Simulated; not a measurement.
# Li2Sm: what a guessed cell relaxes into, part 2 of 3

Where does this trial cell of Li2Sm go when cell and atoms are let free?

DFT PBE, scalar-relativistic, plane waves, PAW; 4f electrons in the core of a trivalent norm-conserving potential. Earlier steps stand in the parts before.

### 4 Final relaxation

The end of the coarse run is made exact in the group found at a tolerance of 0.06 Å and reduced to its primitive cell.

File input.yaml:

```yaml
crystal:
  lattice:
    - [4.0376896379, 0.0, 0.0]
    - [-2.018844819, 3.496741799, 0.0]
    - [0.0, 0.0, 5.2277607129]
  atoms:
    - { symbol: Li, position: [0.3333333333, 0.6666666667, 0.5] }
    - { symbol: Li, position: [0.6666666667, 0.3333333333, 0.5] }
    - { symbol: Sm, position: [0.0, 0.0, 0.0] }
basis:
  ecutwfc: 690
kpoints:
  mp_grid: { grid: [12, 12, 10] }
hamiltonian:
  xc: pbe
  pseudopotentials:
    kind: paw
    paw: { Sm: "pseudopotentials/pbe/nc/lanthanide_3plus/Sm.nc.paw" }
scf:
  occupations: { method: gaussian, width: 0.1 }
output:
  forces: true
  stress: true
  eigenvalues: true
  write_density: true
  write_potential: true
  elf: true
  volumetric_format: npy
relax:
  adjacent_minimum: "off"
  f_tol: 0.01
  max_steps: 80
  cell: { stress_tol: 0.05 }
```

On the command line:

```console
dft run input.yaml --threads 1 --pin off --max-ram 2560MiB --backend cpu --events-out ev --progress --plain --runs-dir out
```

The program printed:

```text
Warning: RAYON_NUM_THREADS=1 ignored (pool sized by the plan → 1); use --threads N
Sm: read from a norm-conserving record beside PAW files; such a site has no one-centre terms, and under a hybrid no exact exchange with its core (scaled_semilocal), whatever hamiltonian.pseudopotentials.frozen_core_exchange says
Engine: dft, aarch64-unknown-linux-gnu
Pseudopotentials: kind: paw
Pseudopotential: Li, paw, valence charge 3, recommended cutoff 420 eV (normal), Li.paw
Pseudopotential: Sm, nc, valence charge 11, recommended cutoff 680.284656 eV (normal), <dir>
Functional definition: PBE
  parameter kappa = 0.804
  parameter beta = 0.06672455060314922
  exchange = pbe_x(kappa = kappa, mu = beta*pi^2/3)
  correlation = pbe_c(beta = beta)
Crystal: 3 atoms, lattice volume = 73.809 Å³
Basis set: ecut = 690 eV, 3029 PW (Γ), exchange–correlation on 72×72×90 points (8 copies of the dense FFT grid, shifted against one another)
Bands: 13, of which v1, the nominal top of the filled ones, is band 9 counted from 1 (8 counted from 0)
Symmetry: 24 space group operations
Space group: P6/mmm (ITA 191), of the structure as read, at distance tolerance 4.2e-5 Å
k-points: 114 of 1440
Non-local potential: Li, projectors of the file, l = 0: 3, l = 1: 2, l = 2: 1
Non-local potential: Sm, projectors of the file, l = 0: 2, l = 1: 2, l = 2: 2, l = 3: 1
PAW form: soft (Blöchl's): semilocal exchange-correlation on the pseudo side does not see the compensation charge
PAW one-centre angular grid: Li, 110 points (default); XC on 64 Gauss nodes
Initial density: superposition of atomic densities (chi_scale 0.1, normalization cell, long waves kept (reshape's long-wave potential 0.00 eV rms))
Initial wavefunctions: pseudopotential atomic-orbital guess
Functional: x = pbe(κ = 0.804, μ = 0.2195149727645171), c = pbe(β = 0.06672455060314922)
SCF iter   1: F=—  HF=-1499.122883 eV  |F-HF|=—  |Δ(HF+E_count)|=         —  Δρ=2.14e-2  dr2=1.72e0  ethr=3.10e-3  ⟨swp⟩=5.8  Hψ=7818  notcnv=0
preconditioner: auto → none  [metal: Δε(μ)=0.010 eV  Ē_g=3.280 eV  σ=0.100 eV  W_gap=0.06  n_scr=8 (ndim 8)  ℏωp=9.7 eV  f_vac=0.000  D(μ)=4.22/eV (n_scr^D=40)  sad-step TF]
SCF iter   2: F=—  HF=-1498.808895 eV  |F-HF|=—  |Δ(HF+E_count)|=   3.14e-1  Δρ=1.22e-2  dr2=5.59e-1  ethr=3.10e-3  ⟨swp⟩=2.2  Hψ=2751  notcnv=0  defer=20
SCF iter   3: F=—  HF=-1498.686130 eV  |F-HF|=—  |Δ(HF+E_count)|=   1.23e-1  Δρ=1.20e-3  dr2=1.62e-3  ethr=3.10e-3  ⟨swp⟩=3.0  Hψ=2480  notcnv=0  defer=20
SCF iter   4: F=—  HF=-1498.685310 eV  |F-HF|=—  |Δ(HF+E_count)|=   8.20e-4  Δρ=3.33e-4  dr2=1.55e-4  ethr=9.52e-6  ⟨swp⟩=2.8  Hψ=2809  notcnv=0  defer=26
SCF iter   5: F=—  HF=-1498.685277 eV  |F-HF|=—  |Δ(HF+E_count)|=   3.27e-5  Δρ=7.69e-5  dr2=8.58e-6  ethr=9.10e-7  ⟨swp⟩=2.8  Hψ=2238  notcnv=0  defer=26
SCF iter   6: F=—  HF=-1498.685275 eV  |F-HF|=—  |Δ(HF+E_count)|=   2.28e-6  Δρ=2.74e-5  dr2=1.69e-6  ethr=5.05e-8  ⟨swp⟩=2.5  Hψ=2105  notcnv=0  defer=26
SCF iter   7: F=-1498.685274 eV  HF=-1498.685274 eV  |F-HF|=1.00e-8  |Δ(HF+E_count)|=   3.12e-7  Δρ=5.29e-6  dr2=1.69e-8  ethr=5.88e-10  ⟨swp⟩=9.6  Hψ=11262  notcnv=0
SCF 1 converged in 7 iterations: F = -1498.685274 eV  dr2 = 1.69e-8
relax step   1: F+E_penalty+E_count = -1498.68527444 eV  Δ(F+E_penalty+E_count) = +0.000e0 eV  max|allowed force component| = 1.773e-17 eV/Å  Δτ_max = 0.0000 Å  P = +0.189 GPa  Ω = 73.809 Å³  (7 SCF iters, dr2 threshold 1.00e-7 eV, accepted)
Crystal: 3 atoms, lattice volume = 74.183 Å³
Basis set: ecut = 690 eV, 3065 PW (Γ), exchange–correlation on 72×72×90 points (8 copies of the dense FFT grid, shifted against one another)
Initial density: handed on by an earlier stage of this run
Initial wavefunctions: those handed on with the density
iter 1 solved again at ethr=3.17e-7 eV; its pass at ethr=3.10e-3 eV (dr2=5.39e-5 eV) is discarded
SCF iter   1: F=—  HF=-1498.686433 eV  |F-HF|=—  |Δ(HF+E_count)|=         —  Δρ=1.60e-4  dr2=2.84e-5  ethr=3.17e-7  ⟨swp⟩=3.8  Hψ=11059  notcnv=0
preconditioner: auto → none  [metal: Δε(μ)=0.000 eV  Ē_g=2.997 eV  σ=0.100 eV  W_gap=0.00  n_scr=8 (ndim 8)  ℏωp=9.6 eV  f_vac=0.000  D(μ)=4.92/eV (n_scr^D=52)]
SCF iter   2: F=—  HF=-1498.686436 eV  |F-HF|=—  |Δ(HF+E_count)|=   2.77e-6  Δρ=9.00e-5  dr2=1.25e-5  ethr=1.67e-7  ⟨swp⟩=2.0  Hψ=1798  notcnv=0
SCF iter   3: F=—  HF=-1498.686435 eV  |F-HF|=—  |Δ(HF+E_count)|=   9.34e-7  Δρ=5.19e-5  dr2=2.79e-6  ethr=7.34e-8  ⟨swp⟩=2.0  Hψ=1818  notcnv=0
SCF iter   4: F=—  HF=-1498.686435 eV  |F-HF|=—  |Δ(HF+E_count)|=   1.32e-7  Δρ=2.28e-5  dr2=5.39e-7  ethr=1.64e-8  ⟨swp⟩=1.3  Hψ=1526  notcnv=0
SCF iter   5: F=-1498.686435 eV  HF=-1498.686435 eV  |F-HF|=1.02e-9  |Δ(HF+E_count)|=   3.82e-8  Δρ=5.12e-6  dr2=2.27e-8  ethr=1.66e-9  ⟨swp⟩=9.7  Hψ=9664  notcnv=0
SCF 2 converged in 5 iterations: F = -1498.686435 eV  dr2 = 2.27e-8
relax step   2: F+E_penalty+E_count = -1498.68643482 eV  Δ(F+E_penalty+E_count) = -1.160e-3 eV  max|allowed force component| = 1.002e-17 eV/Å  Δτ_max = 0.0000 Å  P = +0.112 GPa  Ω = 74.183 Å³  energy of the carried Pulay correction = -6.362e-6 eV  (5 SCF iters, dr2 threshold 2.81e-7 eV, accepted)
Crystal: 3 atoms, lattice volume = 75.142 Å³
Basis set: ecut = 690 eV, 3089 PW (Γ), exchange–correlation on 72×72×90 points (8 copies of the dense FFT grid, shifted against one another)
iter 1 solved again at ethr=5.49e-6 eV; its pass at ethr=3.10e-3 eV (dr2=9.34e-4 eV) is discarded
SCF iter   1: F=—  HF=-1498.689031 eV  |F-HF|=—  |Δ(HF+E_count)|=         —  Δρ=7.56e-4  dr2=7.85e-4  ethr=5.49e-6  ⟨swp⟩=2.9  Hψ=11460  notcnv=0
preconditioner: auto → none  [metal: Δε(μ)=0.009 eV  Ē_g=2.957 eV  σ=0.100 eV  W_gap=0.05  n_scr=8 (ndim 8)  ℏωp=9.6 eV  f_vac=0.000  D(μ)=5.58/eV (n_scr^D=58)]
SCF iter   2: F=—  HF=-1498.689034 eV  |F-HF|=—  |Δ(HF+E_count)|=   3.11e-6  Δρ=4.49e-4  dr2=3.69e-4  ethr=4.62e-6  ⟨swp⟩=2.0  Hψ=1801  notcnv=0
SCF iter   3: F=—  HF=-1498.688989 eV  |F-HF|=—  |Δ(HF+E_count)|=   4.52e-5  Δρ=2.63e-4  dr2=5.55e-5  ethr=2.17e-6  ⟨swp⟩=2.0  Hψ=1779  notcnv=0
SCF iter   4: F=—  HF=-1498.688997 eV  |F-HF|=—  |Δ(HF+E_count)|=   7.81e-6  Δρ=6.08e-5  dr2=3.25e-6  ethr=3.27e-7  ⟨swp⟩=1.3  Hψ=1544  notcnv=0
SCF iter   5: F=-1498.688998 eV  HF=-1498.688998 eV  |F-HF|=1.48e-8  |Δ(HF+E_count)|=   6.89e-7  Δρ=8.11e-6  dr2=4.63e-8  ethr=8.29e-10  ⟨swp⟩=8.6  Hψ=10824  notcnv=0
SCF 3 converged in 5 iterations: F = -1498.688998 eV  dr2 = 4.63e-8
relax step   3: F+E_penalty+E_count = -1498.68899761 eV  Δ(F+E_penalty+E_count) = -2.563e-3 eV  max|allowed force component| = 1.041e-17 eV/Å  Δτ_max = 0.0000 Å  P = -0.012 GPa  Ω = 75.142 Å³  energy of the carried Pulay correction = -2.232e-5 eV  (5 SCF iters, dr2 threshold 1.41e-7 eV, accepted)
[... from here on, the SCF cycles and remarks between the steps are left out ...]
relax step   4: F+E_penalty+E_count = -1498.69034314 eV  Δ(F+E_penalty+E_count) = -1.346e-3 eV  max|allowed force component| = 1.850e-17 eV/Å  Δτ_max = 0.0000 Å  P = -0.006 GPa  Ω = 75.538 Å³  energy of the carried Pulay correction = -2.870e-5 eV  (6 SCF iters, dr2 threshold 4.77e-8 eV, accepted)
relax step   5: F+E_penalty+E_count = -1498.71221321 eV  Δ(F+E_penalty+E_count) = -2.187e-2 eV  max|allowed force component| = 1.272e-17 eV/Å  Δτ_max = 0.0000 Å  P = -0.073 GPa  Ω = 76.704 Å³  energy of the carried Pulay correction = -4.694e-5 eV  (6 SCF iters, dr2 threshold 6.51e-8 eV, accepted)
relax step   6: F+E_penalty+E_count = -1498.75506698 eV  Δ(F+E_penalty+E_count) = -4.285e-2 eV  max|allowed force component| = 2.082e-17 eV/Å  Δτ_max = 0.0000 Å  P = -0.204 GPa  Ω = 77.127 Å³  energy of the carried Pulay correction = -5.271e-5 eV  (5 SCF iters, dr2 threshold 3.00e-7 eV, accepted)
relax step   7: F+E_penalty+E_count = -1498.81242883 eV  Δ(F+E_penalty+E_count) = -5.736e-2 eV  max|allowed force component| = 9.252e-18 eV/Å  Δτ_max = 0.0000 Å  P = -0.035 GPa  Ω = 76.125 Å³  energy of the carried Pulay correction = -3.484e-5 eV  (5 SCF iters, dr2 threshold 3.00e-7 eV, accepted)
relax step   8: F+E_penalty+E_count = -1498.89484701 eV  Δ(F+E_penalty+E_count) = -8.242e-2 eV  max|allowed force component| = 5.705e-17 eV/Å  Δτ_max = 0.0000 Å  P = -0.030 GPa  Ω = 75.367 Å³  energy of the carried Pulay correction = -2.084e-5 eV  (5 SCF iters, dr2 threshold 3.00e-7 eV, accepted)
relax step   9: F+E_penalty+E_count = -1498.98633712 eV  Δ(F+E_penalty+E_count) = -9.149e-2 eV  max|allowed force component| = 4.934e-17 eV/Å  Δτ_max = 0.0000 Å  P = +0.130 GPa  Ω = 73.860 Å³  energy of the carried Pulay correction = +6.129e-6 eV  (5 SCF iters, dr2 threshold 3.00e-7 eV, accepted)
relax step  10: F+E_penalty+E_count = -1499.06990655 eV  Δ(F+E_penalty+E_count) = -8.357e-2 eV  max|allowed force component| = 4.934e-17 eV/Å  Δτ_max = 0.0000 Å  P = +0.608 GPa  Ω = 71.388 Å³  energy of the carried Pulay correction = +5.070e-5 eV  (5 SCF iters, dr2 threshold 3.00e-7 eV, accepted)
relax step  11: F+E_penalty+E_count = -1499.10835534 eV  Δ(F+E_penalty+E_count) = -3.845e-2 eV  max|allowed force component| = 4.240e-17 eV/Å  Δτ_max = 0.0000 Å  P = -0.769 GPa  Ω = 73.580 Å³  energy of the carried Pulay correction = +1.336e-5 eV  (6 SCF iters, dr2 threshold 3.00e-7 eV, accepted)
relax step  12: F+E_penalty+E_count = -1499.10949003 eV  Δ(F+E_penalty+E_count) = -1.135e-3 eV  max|allowed force component| = 3.161e-17 eV/Å  Δτ_max = 0.0000 Å  P = +0.503 GPa  Ω = 69.940 Å³  energy of the carried Pulay correction = +7.836e-5 eV  (5 SCF iters, dr2 threshold 3.00e-7 eV, accepted)
relax step  13: F+E_penalty+E_count = -1499.11367005 eV  Δ(F+E_penalty+E_count) = -4.180e-3 eV  max|allowed force component| = 7.710e-18 eV/Å  Δτ_max = 0.0000 Å  P = +0.032 GPa  Ω = 71.369 Å³  energy of the carried Pulay correction = +5.230e-5 eV  (5 SCF iters, dr2 threshold 3.00e-7 eV, accepted)
relax step  14: F+E_penalty+E_count = -1499.11370549 eV  Δ(F+E_penalty+E_count) = -3.544e-5 eV  max|allowed force component| = 3.624e-17 eV/Å  Δτ_max = 0.0000 Å  P = +0.003 GPa  Ω = 71.409 Å³  energy of the carried Pulay correction = +5.162e-5 eV  (5 SCF iters, dr2 threshold 9.38e-9 eV, accepted)
relax step  15: F+E_penalty+E_count = -1499.16928290 eV  Δ(F+E_penalty+E_count) = -5.558e-2 eV  max|allowed force component| = 3.392e-17 eV/Å  Δτ_max = 0.0000 Å  P = +0.884 GPa  Ω = 71.409 Å³  stress off target by 1.30e0 GPa  SCF on the basis re-selected at this cell (its energy is not comparable with the rows above)  (7 SCF iters)
relax step  16: F+E_penalty+E_count = -1499.18314892 eV  Δ(F+E_penalty+E_count) = -1.387e-2 eV  max|allowed force component| = 2.506e-17 eV/Å  Δτ_max = 0.0000 Å  P = +0.215 GPa  Ω = 73.452 Å³  energy of the carried Pulay correction = -3.754e-5 eV  (5 SCF iters, dr2 threshold 3.00e-7 eV, accepted)
relax step  17: F+E_penalty+E_count = -1499.18402985 eV  Δ(F+E_penalty+E_count) = -8.809e-4 eV  max|allowed force component| = 2.274e-17 eV/Å  Δτ_max = 0.0000 Å  P = -0.014 GPa  Ω = 74.238 Å³  energy of the carried Pulay correction = -5.165e-5 eV  (4 SCF iters, dr2 threshold 2.49e-7 eV, accepted)
iter 1 solved again at ethr=8.68e-8 eV; its pass at ethr=3.10e-3 eV (dr2=1.48e-5 eV) is discarded
SCF iter   1: F=—  HF=-1499.184116 eV  |F-HF|=—  |Δ(HF+E_count)|=         —  Δρ=6.20e-5  dr2=9.97e-8  ethr=8.68e-8  ⟨swp⟩=4.3  Hψ=13063  notcnv=0
preconditioner: auto → none  [metal: Δε(μ)=0.003 eV  Ē_g=3.074 eV  σ=0.100 eV  W_gap=0.02  n_scr=8 (ndim 8)  ℏωp=9.6 eV  f_vac=0.000  D(μ)=3.16/eV (n_scr^D=26)]
SCF iter   2: F=—  HF=-1499.184131 eV  |F-HF|=—  |Δ(HF+E_count)|=   1.44e-5  Δρ=3.09e-5  dr2=1.92e-8  ethr=5.87e-10  ⟨swp⟩=2.0  Hψ=2469  notcnv=0
SCF iter   3: F=—  HF=-1499.184136 eV  |F-HF|=—  |Δ(HF+E_count)|=   5.73e-6  Δρ=4.97e-6  dr2=9.92e-9  ethr=1.13e-10  ⟨swp⟩=2.0  Hψ=2487  notcnv=0
SCF iter   4: F=—  HF=-1499.184136 eV  |F-HF|=—  |Δ(HF+E_count)|=   1.02e-7  Δρ=2.01e-6  dr2=4.25e-10  ethr=5.84e-11  ⟨swp⟩=2.1  Hψ=1774  notcnv=0
SCF iter   5: F=-1499.184136 eV  HF=-1499.184136 eV  |F-HF|=1.55e-11  |Δ(HF+E_count)|=   2.22e-8  Δρ=1.63e-7  dr2=1.50e-11  ethr=1.00e-12  ⟨swp⟩=6.0  Hψ=8708  notcnv=0
SCF 18 converged in 5 iterations: F = -1499.184136 eV  dr2 = 1.50e-11
relax step  18: F+E_penalty+E_count = -1499.18413641 eV  Δ(F+E_penalty+E_count) = -1.066e-4 eV  max|allowed force component| = 2.159e-17 eV/Å  Δτ_max = 0.0000 Å  P = -0.009 GPa  Ω = 74.238 Å³  stress off target by 1.39e-2 GPa  SCF on the basis re-selected at this cell (its energy is not comparable with the rows above)  (5 SCF iters)
basis re-selected at this cell: Δ(F+E_penalty+E_count) = -1.066e-4 eV, ΔP = +0.005 GPa vs the last step (what re-selecting the basis moved, of the pressure what is left beyond the Pulay correction that the steps carried, after the strain that the cell walked since its last selection, with what the two solves' SCF thresholds leave and, on support functions, any second-order correction that the steps lacked; it is no measure of the basis error at this ecutwfc). This SCF's stress stands 1.39e-2 GPa from its target on what of the cell is left free (relax.cell.stress_tol is 5.00e-2 GPa) and its largest allowed force component is 2.16e-17 eV/Å (relax.f_tol is 1.00e-2 eV/Å): within both
SCF converged after 5 iterations
Free energy (F): -1499.184136 eV
Harris-Foulkes:  -1499.184136 eV  (|F-HF|=1.55e-11)
Internal energy: -1499.168360 eV  (E = F + TS)
E sigma→0 (E₀):  -1499.176248 eV
Entropy (-TS):   -0.015776 eV (-5.259 meV/atom)
Fermi energy:    5.176380 eV
--- Per-component energies (eV) ---
  E_band       = -306.850192
  E_kinetic    = 301.950076
  E_local      = -859.463162  (includes V_loc(G=0)·N_el)
  E_nonlocal   = -33.556853
  E_hartree    = 260.714743
  E_xc         = -291.199500
  E_vxc        = -211.989256  (∫ρ·V_xc dr)
  E_paw        = -42.058197  (= ΣΔE_a)
  E_vpaw       = -25.220462  (= ΣTr[D̂ρ^β])
  E_aug_tail   = -0.000106  (compensation charges beyond the density's cutoff)
  E_ewald      = -835.555362
  E_smearing   = -0.015776  (= −TS)
  E_closure    = 0.000000  (closes the sum)
  Σ components = -1499.184136   (vs F -1499.184136, Δ=0.00e0)
--- Forces (eV/Å), atoms counted from 1 ---
  atom   1  Li     0.00000000     0.00000000    -0.00000000
  atom   2  Li    -0.00000000    -0.00000000     0.00000000
  atom   3  Sm     0.00000000    -0.00000000     0.00000000
  max |Σ_I F_I| component: 2.31e-18 eV/Å
--- Stress (GPa, compression-positive) ---
       -0.013855      -0.000000       0.000000
       -0.000000      -0.013855       0.000000
        0.000000       0.000000      -0.000559
  P = ⅓ Tr σ = -0.0094 GPa (-0.094 kbar)
--- Band table (eV; the first three rows and the last of 114) ---
  k-point 0: bands = ["-40.6989", "-40.6851", "-36.0698", "-15.4934", "-15.4934", "-14.8363", "1.4359", "4.8580", "4.9204", "4.9204", "9.0286", "9.0286", "9.7879"]
  k-point 1: bands = ["-40.6986", "-40.6848", "-36.0601", "-15.4804", "-15.4804", "-14.9537", "1.6061", "5.0437", "5.0437", "5.1770", "8.0953", "8.0953", "10.0149"]
  k-point 2: bands = ["-40.6978", "-40.6841", "-36.0346", "-15.4459", "-15.4459", "-15.2492", "2.0551", "5.4076", "5.4076", "6.0002", "6.9588", "6.9588", "9.9903"]
  k-point 113: bands = ["-40.6890", "-40.6890", "-35.9664", "-15.9530", "-15.3655", "-15.3655", "4.2883", "4.2883", "5.8709", "5.8709", "7.1400", "7.5489", "9.3278"]
--- Relaxed structure (16 steps of the walk, 16 accepted, 2 SCFs on fresh bases) ---
  F+E_penalty+E_count = -1499.18413641 eV   max|allowed force component| = 2.159e-17 eV/Å   (the final SCF, on the basis selected at the relaxed cell)
  cell:  # Å, volume = 74.2379 Å³
    - [5.123764577974033, 3.6632521025283346e-11, 0.0]
    - [-2.5618822890187407, 4.4373102875180495, 0.0]
    - [0.0, 0.0, 3.2652529702843207]
  atoms:
    - { symbol: Li, position: [0.33333333333333326, 0.6666666666666665, 0.49999999999999994] }
    - { symbol: Li, position: [0.6666666666666665, 0.3333333333333332, 0.49999999999999994] }
    - { symbol: Sm, position: [1.04859477457945e-35, -1.6982334803513268e-34, 0.0] }
```

Run time: 4.3 min. Hardware: 1 thread of Arm Neoverse V1, shared host; peak memory 0.53 GiB.

Step by step:

| step | E - E(step 1) (eV/cell) | largest force component (eV/Å) | pressure (GPa) | volume (Å³) |
| --- | --- | --- | --- | --- |
| 1 | 0.0000 | 0.0000 | 0.19 | 73.81 |
| 2 | -0.0012 | 0.0000 | 0.11 | 74.18 |
| 3 | -0.0037 | 0.0000 | -0.01 | 75.14 |
| 4 | -0.0051 | 0.0000 | -0.01 | 75.54 |
| 5 | -0.0269 | 0.0000 | -0.07 | 76.70 |
| 6 | -0.0698 | 0.0000 | -0.20 | 77.13 |
| 7 | -0.1272 | 0.0000 | -0.03 | 76.12 |
| 8 | -0.2096 | 0.0000 | -0.03 | 75.37 |
| 9 | -0.3011 | 0.0000 | 0.13 | 73.86 |
| 10 | -0.3846 | 0.0000 | 0.61 | 71.39 |
| 11 | -0.4231 | 0.0000 | -0.77 | 73.58 |
| 12 | -0.4242 | 0.0000 | 0.50 | 69.94 |
| 13 | -0.4284 | 0.0000 | 0.03 | 71.37 |
| 14 | -0.4284 | 0.0000 | 0.00 | 71.41 |
| 15 | -0.4840 | 0.0000 | 0.88 | 71.41 |
| 16 | -0.4979 | 0.0000 | 0.22 | 73.45 |
| 17 | -0.4988 | 0.0000 | -0.01 | 74.24 |
| 18 | -0.4989 | 0.0000 | -0.01 | 74.24 |

Step 1 is the start. Steps 15, 18 each repeat the geometry before them on a plane-wave basis chosen anew, so the energy can jump there without any move.

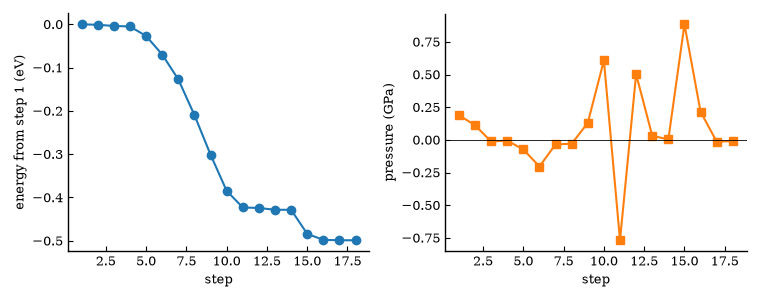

Energy and pressure along the relaxation.

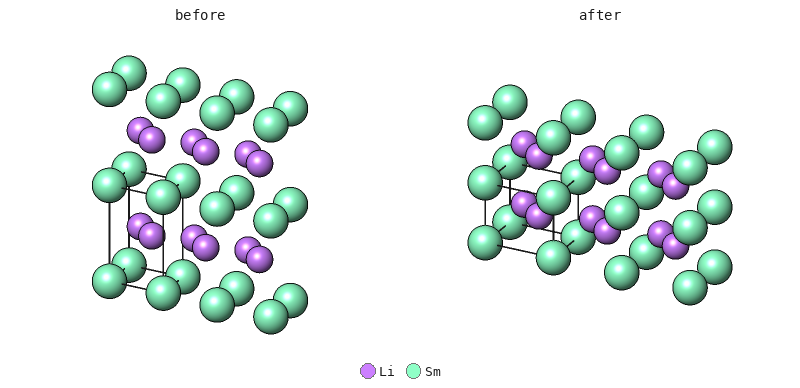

Before and after, at one scale.

|  | before | after | change |
| --- | --- | --- | --- |
| a (Å) | 4.038 | 5.124 | +26.9 % |
| b (Å) | 4.038 | 5.124 | +26.9 % |
| c (Å) | 5.228 | 3.265 | -37.5 % |
| volume (Å³/atom) | 24.60 | 24.75 | +0.6 % |
| shortest distance (Å) | 2.331 | 2.958 | +26.9 % |
| space group (0.01 Å) | P6/mmm | P6/mmm | same |

Forces and stress were held to the start's 24 operations: a distortion of lower symmetry was not tested.

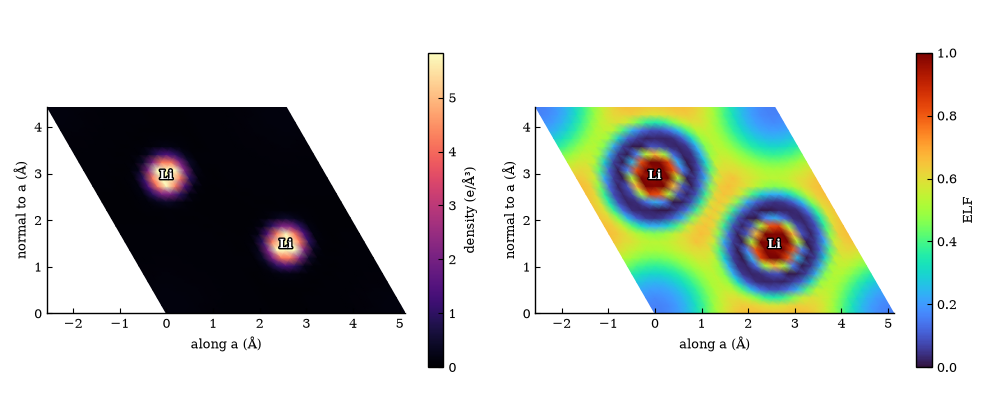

Density (left) and ELF (right) in a lattice plane of the grid's cell (edges 5.12 and 5.12 Å, at 0.500 of the third edge), which holds Li. Only atoms in the plane are labelled; the density scale stops at 5.83 e/Å³. Both are smooth fields of the valence electrons: close to the nuclei they are not physical.

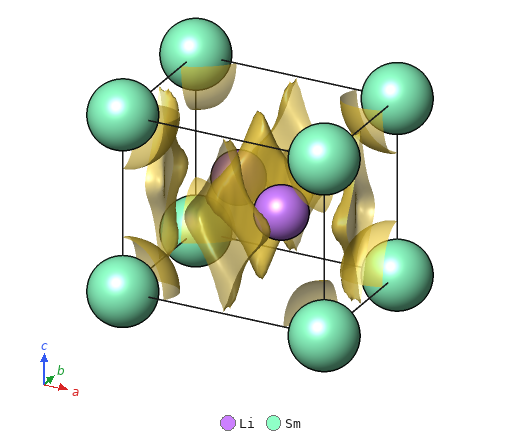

Surface of ELF = 0.60, drawn in one cell.

Outside the cores ELF peaks at 0.66 between the atoms, 1.6 Å from Li; 0.66 on the Li–Li line, 1.5 Å from Li.

(Part 2 of 3 ends here.)
